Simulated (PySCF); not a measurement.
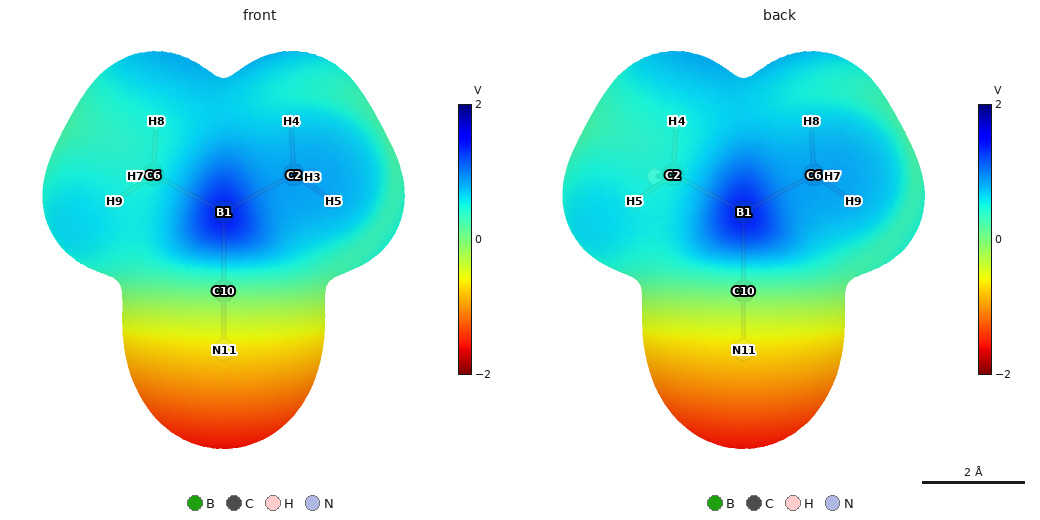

*C$_{3}$H$_{6}$BN (SMILES CB(C)C#N). The electrostatic potential painted on the density surface at 0.001 e/bohr³, seen from the front and from behind; the colour scale runs from red (negative) to blue (positive).*

Geometry: PBE0-D3(BJ)/def2-SVP.

The calculation used B3LYP/def2-SVPD, SCF density, gas phase in PySCF 2.14.0.

```xyz
11

B    -0.1095   -0.2082    0.0061
C     1.4487   -0.2855   -0.0210
H     1.7540   -0.4819    1.0265
H     1.9343    0.6517   -0.3274
H     1.8412   -1.1305   -0.6060
C    -0.9283    1.1201    0.0110
H    -1.2607    1.2703   -1.0359
H    -0.3370    2.0034    0.2906
H    -1.8506    1.0709    0.6088
C    -0.9012   -1.5485    0.0312
N    -1.4927   -2.5473    0.0470
```

Which sites attract a positive test charge, and which a negative one?

A positive charge is drawn to the negative regions and a negative charge to the positive ones. The most negative region (about −1.6 V) lies over N11, the most positive (about +1.3 V) over B1. N11 is a likely acceptor of a hydrogen bond.

What dipole moment does the calculation give?

Its dipole moment is 3.72 D.

The TDDFT B3LYP/def2-SVPD run behind this (11 atoms in its input) took 14 s on one thread of Arm Neoverse V1, with a peak memory of 0.65 GiB. The host was shared, so the time is rough.
